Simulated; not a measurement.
# How the conductance of Os/LiF/Pt changes with thickness, part 6 of 7

Wanted: T(E), the conductance and its decay constant for Os/LiF/Pt. The lower electrode is Os hcp(0001), the upper one Pt fcc(111); the barrier is LiF rock salt(111) (F and F faces). In the first transport cell, after relaxation, the nearest pair of electrode and barrier is Os–F at 2.07 Å, along the normal, at the lower face and Pt–F at 2.15 Å, along the normal, at the upper one. All share a net of side 2.75 Å, which strains the lower electrode by +0.0 %, the upper one by -2.0 % and the barrier by -4.5 %, against typed lattice constants near PBE's. The first steps treat the bulk electrodes alone.

PBE DFT, plane waves, PAW files (the session's first sound run).

So far, transmission at the Fermi level (a spin, zone mean): step 5 (the open system: T(E)) 7.7e-8; step 6 (24 atoms, atomic planes in the barrier 5, gap between the …) 9.0e-5; step 7 (26 atoms, atomic planes in the barrier 7, gap between the …) 3.6e-6. Also channels of the lower lead: step 5 1.23.

## 8. Conductance on a fine mesh, 28 atoms

Level of this step: PBE DFT, plane waves, PAW files; ballistic transmission by layer matching between semi-infinite leads.

System of this step: Os/LiF/Pt. The cell holds 28 atoms: 11 Os, 5 F, 4 Li and 8 Pt. Cell: a = 2.750 Å, b = 2.750 Å, c = 65.742 Å, α = 90.0°, β = 90.0°, γ = 120.0°. Regions: left electrode, 11 atoms (11 Os); barrier, 9 atoms (5 F and 4 Li); right electrode, 8 atoms (8 Pt). Vacuum lies along c.

Barrier layers are added or taken out in the middle, and the relaxed faces stay.

input.yaml reads:

```yaml
crystal:
  lattice:
    - [2.75, 0.0, 0.0]
    - [-1.375, 2.3815698604, 0.0]
    - [0.0, 0.0, 65.7423810679]
  atoms:
    - { symbol: Os, position: [0.0, 0.0, 0.1064762165] }
    - { symbol: Os, position: [0.33333333, 0.66666667, 0.1395779606] }
    - { symbol: Os, position: [0.0, 0.0, 0.1726797047] }
    - { symbol: Os, position: [0.33333333, 0.66666667, 0.2057814488] }
    - { symbol: Os, position: [0.0, 0.0, 0.2388831928] }
    - { symbol: Os, position: [0.33333333, 0.66666667, 0.2719849369] }
    - { symbol: Os, position: [0.0, 0.0, 0.305086681] }
    - { symbol: Os, position: [0.33333333, 0.66666667, 0.3381884251] }
    - { symbol: Os, position: [0.0, 0.0, 0.3712901692] }
    - { symbol: Os, position: [0.33333333, 0.66666667, 0.4043919133] }
    - { symbol: Os, position: [0.0, 0.0, 0.4360523766] }
    - { symbol: F, position: [0.0, 0.0, 0.4675477316] }
    - { symbol: Li, position: [0.33333333, 0.66666667, 0.4854650085] }
    - { symbol: F, position: [0.66666667, 0.33333333, 0.5028498462] }
    - { symbol: Li, position: [0.0, 0.0, 0.5219079418] }
    - { symbol: F, position: [0.33333333, 0.66666667, 0.5391492175] }
    - { symbol: Li, position: [0.66666667, 0.33333333, 0.5582062192] }
    - { symbol: F, position: [0.0, 0.0, 0.575418946] }
    - { symbol: Li, position: [0.33333333, 0.66666667, 0.5946429723] }
    - { symbol: F, position: [0.66666667, 0.33333333, 0.6107538015] }
    - { symbol: Pt, position: [0.66666667, 0.33333333, 0.6434586407] }
    - { symbol: Pt, position: [0.0, 0.0, 0.6789280475] }
    - { symbol: Pt, position: [0.33333333, 0.66666667, 0.7146940035] }
    - { symbol: Pt, position: [0.66666667, 0.33333333, 0.7504599595] }
    - { symbol: Pt, position: [0.0, 0.0, 0.7862259155] }
    - { symbol: Pt, position: [0.33333333, 0.66666667, 0.8219918715] }
    - { symbol: Pt, position: [0.66666667, 0.33333333, 0.8577578275] }
    - { symbol: Pt, position: [0.0, 0.0, 0.8935237835] }
kpoints:
  mp_grid: { grid: [12, 12, 1] }
scf:
  occupations: { method: fermi_dirac, width: 0.1 }
  max_iter: 150
hamiltonian:
  xc: pbe
output:
  transmission:
    kmesh: [36, 36]
    e_range: [-0.26, 0.27]
    de: 0.0375
    leads: [[4, 6], [24, 25]]
```

The run is started by

```
> dft run input.yaml --threads 4 --pin off --max-ram 10240MiB --backend cpu --events-out ev --progress --plain --runs-dir out
```

Numbers of over 12 decimals in the logs are rounded to 6 here.

The program printed:

```text
[...]
Crystal: 28 atoms, lattice volume = 430.568 Å³
Basis set: ecut = 420 eV, 8433 PW (Γ)
Bands: 221, of which v1, the nominal top of the filled ones, is band 184 counted from 1 (183 counted from 0)
Symmetry: 6 space group operations
[...]
k-points: 19 of 144 (time reversal used)
[...]
channels       : 1.195216e0 a spin
[...]
slowest decay  : 0.0398 /Å at (0.3056, 0.0000)
[...]
filled         : 26.1 meV over the level at which it is neutral
    channels       : 1.388889e0 a spin
[...]
slowest decay  : 0.1171 /Å at (0.3611, 0.2778)
  junction   : crystal 0 to crystal 1, 17.49 to 49.81 Å
    transmission   : 1.057859e-7 a spin
[...]
resistance     : 7.4646e3 Ω µm² beyond half of each lead's own
[key lines of the parts left out:]
SCF converged after 11 iterations
Free energy (F): -230283.953201 eV
Fermi energy:    15.521343 eV
```

Run time: 3.7 min. Hardware: 4 threads of Arm Neoverse V1, shared host; peak memory 2.9 GiB.

G = 1.3e8 S/m² (1/G = 7464 Ω µm²), 0.029 times the step before of this kind. Apart from band edges and resonances, the largest error estimate is 51 %, from the leads' potential steps. For edges and narrow resonances that could lie between the energies solved the program puts 58416 %, while dropping every other energy moves G by 3.7 %. In the worse lead the potential repeats within 51 meV, which the program flags as too much for a lead, so G carries that doubt.

## 9. Conductance, atomic planes in the barrier 11, gap between the electrodes 16.02 Å

System of this step: Os/LiF/Pt. The cell holds 30 atoms: 11 Os, 6 F, 5 Li and 8 Pt. Its edges and angles: a = 2.750 Å, b = 2.750 Å, c = 68.129 Å, α = 90.0°, β = 90.0°, γ = 120.0°. Regions: left electrode, 11 atoms (11 Os); barrier, 11 atoms (6 F and 5 Li); right electrode, 8 atoms (8 Pt). Vacuum lies along c.

Barrier layers are added or taken out in the middle, and the relaxed faces stay.

input.yaml reads:

```yaml
crystal:
  lattice:
    - [2.75, 0.0, 0.0]
    - [-1.375, 2.3815698604, 0.0]
    - [0.0, 0.0, 68.1287162527]
  atoms:
    - { symbol: Os, position: [0.0, 0.0, 0.1027466887] }
    - { symbol: Os, position: [0.33333333, 0.66666667, 0.1346889825] }
    - { symbol: Os, position: [0.0, 0.0, 0.1666312764] }
    - { symbol: Os, position: [0.33333333, 0.66666667, 0.1985735702] }
    - { symbol: Os, position: [0.0, 0.0, 0.2305158641] }
    - { symbol: Os, position: [0.33333333, 0.66666667, 0.2624581579] }
    - { symbol: Os, position: [0.0, 0.0, 0.2944004517] }
    - { symbol: Os, position: [0.33333333, 0.66666667, 0.3263427456] }
    - { symbol: Os, position: [0.0, 0.0, 0.3582850394] }
    - { symbol: Os, position: [0.33333333, 0.66666667, 0.3902273333] }
    - { symbol: Os, position: [0.0, 0.0, 0.4207788299] }
    - { symbol: F, position: [0.0, 0.0, 0.4511710015] }
    - { symbol: Li, position: [0.33333333, 0.66666667, 0.4684606924] }
    - { symbol: F, position: [0.66666667, 0.33333333, 0.4852365937] }
    - { symbol: Li, position: [0.0, 0.0, 0.503627144] }
    - { symbol: F, position: [0.33333333, 0.66666667, 0.5202645119] }
    - { symbol: Li, position: [0.66666667, 0.33333333, 0.5386540067] }
    - { symbol: F, position: [0.0, 0.0, 0.5552913746] }
    - { symbol: Li, position: [0.33333333, 0.66666667, 0.5736808693] }
    - { symbol: F, position: [0.66666667, 0.33333333, 0.5902906882] }
    - { symbol: Li, position: [0.0, 0.0, 0.6088413572] }
    - { symbol: F, position: [0.33333333, 0.66666667, 0.6243878746] }
    - { symbol: Pt, position: [0.33333333, 0.66666667, 0.6559471659] }
    - { symbol: Pt, position: [0.66666667, 0.33333333, 0.6901741907] }
    - { symbol: Pt, position: [0.0, 0.0, 0.7246873775] }
    - { symbol: Pt, position: [0.33333333, 0.66666667, 0.7592005642] }
    - { symbol: Pt, position: [0.66666667, 0.33333333, 0.793713751] }
    - { symbol: Pt, position: [0.0, 0.0, 0.8282269378] }
    - { symbol: Pt, position: [0.33333333, 0.66666667, 0.8627401245] }
    - { symbol: Pt, position: [0.66666667, 0.33333333, 0.8972533113] }
kpoints:
  mp_grid: { grid: [12, 12, 1] }
scf:
  occupations: { method: fermi_dirac, width: 0.1 }
  max_iter: 150
hamiltonian:
  xc: pbe
output:
  transmission:
    kmesh: [36, 36]
    e_range: [-0.26, 0.27]
    de: 0.0375
    leads: [[4, 6], [26, 27]]
```

The program printed:

```text
[...]
Crystal: 30 atoms, lattice volume = 446.197 Å³
Basis set: ecut = 420 eV, 8753 PW (Γ)
Bands: 227, of which v1, the nominal top of the filled ones, is band 189 counted from 1 (188 counted from 0)
Symmetry: 6 space group operations
[...]
k-points: 19 of 144 (time reversal used)
[...]
channels       : 1.195216e0 a spin
[...]
slowest decay  : 0.0398 /Å at (0.3056, 0.0000)
[...]
filled         : 26.0 meV over the level at which it is neutral
    channels       : 1.388889e0 a spin
[...]
slowest decay  : 0.1170 /Å at (0.0000, 0.0000)
  junction   : crystal 0 to crystal 1, 17.49 to 52.20 Å
    transmission   : 3.732515e-9 a spin
[...]
resistance     : 2.1432e5 Ω µm² beyond half of each lead's own
[key lines of the parts left out:]
SCF converged after 11 iterations
Free energy (F): -231300.082175 eV
Fermi energy:    15.137233 eV
```

Elapsed: 3.9 min, on 4 threads; peak memory 3 GiB.

One spin. Transmission, zone mean against energy, zero at the Fermi level:

```csv
energy (eV),"transmission, zone mean"
-0.260,4.6e-9
-0.223,8.3e-9
-0.185,1.1e-8
-0.147,4.4e-9
-0.110,4.2e-9
-0.072,3.8e-9
-0.035,3.2e-9
0.003,3.7e-9
0.040,4.6e-9
0.077,5.5e-9
0.115,5.9e-9
0.152,6.3e-9
0.190,6.8e-9
0.228,7.4e-9
0.265,1.1e-8
```

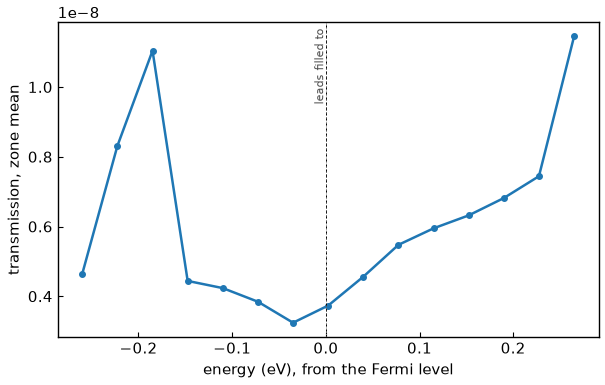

Transmission, zone mean against energy.

G = 4.7e6 S/m² (1/G = 2.1e5 Ω µm²), 0.035 times the step before of this kind. The largest error estimate is 49 %, from the leads' potential steps. In the worse lead the potential repeats within 51 meV, which the program flags as too much for a lead, so G carries that doubt.

## 10. Conductance on a fine mesh, atomic planes in the barrier 13, gap between the electrodes 18.41 Å

System of this step: Os/LiF/Pt. The cell holds 32 atoms: 11 Os, 7 F, 6 Li and 8 Pt. Cell: a = 2.750 Å, b = 2.750 Å, c = 70.515 Å, α = 90.0°, β = 90.0°, γ = 120.0°. Regions: left electrode, 11 atoms (11 Os); barrier, 13 atoms (7 F and 6 Li); right electrode, 8 atoms (8 Pt). Vacuum lies along c.

Barrier layers are added or taken out in the middle, and the relaxed faces stay.

input.yaml reads:

```yaml
crystal:
  lattice:
    - [2.75, 0.0, 0.0]
    - [-1.375, 2.3815698604, 0.0]
    - [0.0, 0.0, 70.5150514375]
  atoms:
    - { symbol: Os, position: [0.0, 0.0, 0.0992695865] }
    - { symbol: Os, position: [0.33333333, 0.66666667, 0.1301309052] }
    - { symbol: Os, position: [0.0, 0.0, 0.1609922239] }
    - { symbol: Os, position: [0.33333333, 0.66666667, 0.1918535425] }
    - { symbol: Os, position: [0.0, 0.0, 0.2227148612] }
    - { symbol: Os, position: [0.33333333, 0.66666667, 0.2535761799] }
    - { symbol: Os, position: [0.0, 0.0, 0.2844374986] }
    - { symbol: Os, position: [0.33333333, 0.66666667, 0.3152988172] }
    - { symbol: Os, position: [0.0, 0.0, 0.3461601359] }
    - { symbol: Os, position: [0.33333333, 0.66666667, 0.3770214546] }
    - { symbol: Os, position: [0.0, 0.0, 0.4065390427] }
    - { symbol: F, position: [0.0, 0.0, 0.4359026976] }
    - { symbol: Li, position: [0.33333333, 0.66666667, 0.4526072794] }
    - { symbol: F, position: [0.66666667, 0.33333333, 0.468815459] }
    - { symbol: Li, position: [0.0, 0.0, 0.4865836455] }
    - { symbol: F, position: [0.33333333, 0.66666667, 0.5026579799] }
    - { symbol: Li, position: [0.66666667, 0.33333333, 0.5204251465] }
    - { symbol: F, position: [0.0, 0.0, 0.5364994809] }
    - { symbol: Li, position: [0.33333333, 0.66666667, 0.5542666476] }
    - { symbol: F, position: [0.66666667, 0.33333333, 0.570340982] }
    - { symbol: Li, position: [0.0, 0.0, 0.5881081486] }
    - { symbol: F, position: [0.33333333, 0.66666667, 0.6041558663] }
    - { symbol: Li, position: [0.66666667, 0.33333333, 0.6220787528] }
    - { symbol: F, position: [0.0, 0.0, 0.6370991527] }
    - { symbol: Pt, position: [0.0, 0.0, 0.6675904302] }
    - { symbol: Pt, position: [0.33333333, 0.66666667, 0.7006591611] }
    - { symbol: Pt, position: [0.66666667, 0.33333333, 0.7340043699] }
    - { symbol: Pt, position: [0.0, 0.0, 0.7673495786] }
    - { symbol: Pt, position: [0.33333333, 0.66666667, 0.8006947873] }
    - { symbol: Pt, position: [0.66666667, 0.33333333, 0.834039996] }
    - { symbol: Pt, position: [0.0, 0.0, 0.8673852048] }
    - { symbol: Pt, position: [0.33333333, 0.66666667, 0.9007304135] }
kpoints:
  mp_grid: { grid: [12, 12, 1] }
scf:
  occupations: { method: fermi_dirac, width: 0.1 }
  max_iter: 150
hamiltonian:
  xc: pbe
output:
  transmission:
    kmesh: [36, 36]
    e_range: [-0.26, 0.27]
    de: 0.0375
    leads: [[4, 6], [28, 29]]
```

The program printed:

```text
[...]
Crystal: 32 atoms, lattice volume = 461.825 Å³
Basis set: ecut = 420 eV, 9049 PW (Γ)
Bands: 233, of which v1, the nominal top of the filled ones, is band 194 counted from 1 (193 counted from 0)
Symmetry: 6 space group operations
[...]
k-points: 19 of 144 (time reversal used)
[...]
channels       : 1.195216e0 a spin
[...]
slowest decay  : 0.0398 /Å at (0.3056, 0.0000)
[...]
filled         : 26.0 meV over the level at which it is neutral
    channels       : 1.388889e0 a spin
[...]
slowest decay  : 0.1170 /Å at (0.3611, 0.2778)
  junction   : crystal 0 to crystal 1, 17.49 to 54.59 Å
    transmission   : 1.281095e-10 a spin
[...]
resistance     : 6.2335e6 Ω µm² beyond half of each lead's own
[key lines of the parts left out:]
SCF converged after 12 iterations
Free energy (F): -232316.211130 eV
Fermi energy:    14.779156 eV
```

Run time: 4.1 min. Hardware: 4 threads; peak memory 3.2 GiB; 15 min of CPU time.

G = 1.6e5 S/m² (1/G = 6.2e6 Ω µm²), 0.034 times the step before of this kind. The largest error estimate is 41 %, from the leads' potential steps. In the worse lead the potential repeats within 51 meV, which the program flags as too much for a lead, so G carries that doubt.

## 11. Comparing the runs

Times are for 4 threads of Arm Neoverse V1, shared host. The series side by side:

```csv
no.,gap between the electrodes (Å),junction conductance (S/m²),resistance-area product beyond the leads (Ω um²),time,memory (GiB)
1,8.86,1.16e11,8.651,3.4 min,2.5
2,11.25,4.55e9,219.8,3.6 min,2.6
3,13.64,1.34e8,7465,3.7 min,2.9
4,16.02,4666000,214320,3.9 min,3.0
5,18.41,160420,6233500,4.1 min,3.2
```

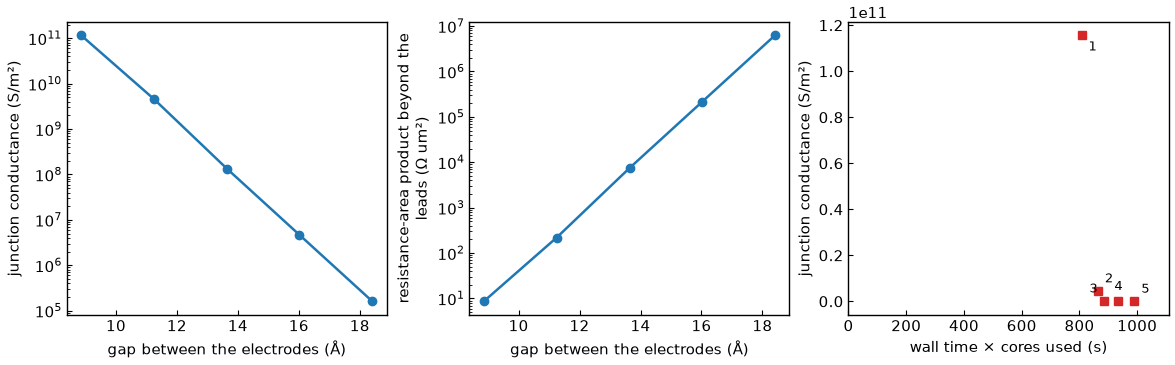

The series as plots; the last panel sets the first result against cost, with the runs numbered as in the table.

The runs together. The transmission, zone mean by energy, zero at the Fermi level:

```
energy (eV)    8.86   11.25   13.64   16.02    18.41
     -0.260  9.8e-5  3.7e-6  1.3e-7  4.6e-9  1.8e-10
     -0.223  1.4e-4  5.9e-6  2.3e-7  8.3e-9  3.3e-10
     -0.185  3.4e-4  1.0e-5  3.4e-7  1.1e-8  4.0e-10
     -0.147  1.0e-4  3.9e-6  1.3e-7  4.4e-9  1.6e-10
     -0.110  9.4e-5  3.9e-6  1.2e-7  4.2e-9  1.5e-10
     -0.072  9.1e-5  3.6e-6  1.1e-7  3.8e-9  1.3e-10
     -0.035  8.2e-5  3.1e-6  9.4e-8  3.2e-9  1.1e-10
      0.003  9.0e-5  3.6e-6  1.1e-7  3.7e-9  1.3e-10
      0.040  1.1e-4  4.6e-6  1.3e-7  4.6e-9  1.6e-10
      0.077  1.4e-4  5.5e-6  1.6e-7  5.5e-9  1.9e-10
      0.115  1.5e-4  5.9e-6  1.7e-7  5.9e-9  2.0e-10
      0.152  1.7e-4  6.2e-6  1.8e-7  6.3e-9  2.2e-10
      0.190  1.8e-4  6.7e-6  2.0e-7  6.8e-9  2.3e-10
      0.228  2.0e-4  7.3e-6  2.2e-7  7.4e-9  2.6e-10
      0.265  2.5e-4  1.0e-5  3.2e-7  1.1e-8  4.1e-10
```

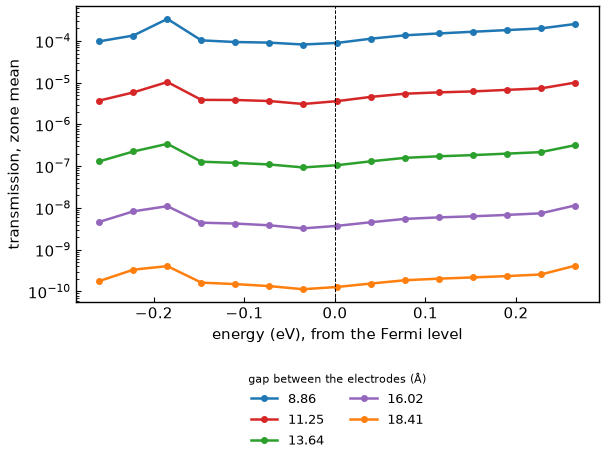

Transmission, zone mean, plotted against energy.

## 12. Fit against thickness

This step: Fit of the logarithm of the conductance against the barrier's thickness, from PBE DFT, plane waves, PAW files.

No new run: the logarithm is fitted against the thickness.

Numbers from this step:

- decay constant of the conductance: 1.42 Å⁻¹
- r.m.s. misfit of ln G: 0.05

From the end points alone, β = ln(1.16e+11 / 1.6e+05) / 9.55 Å = 13.49 / 9.55 Å = 1.41 Å⁻¹. One end point carries an error estimate of 60 %; a factor of 1.6 on it would move β by 0.05 Å⁻¹.

(Part 6 of 7 ends here.)

[Logs are printed without paths, hosts, clocks, repeated set-up lines and the standing remarks that a program may print on its own settings, such as how far it seeks lower states.]

[Hosts, paths, dates, database ids (printed as entryN), source tags and the programs' standing remarks are cut or masked in the printed files.]
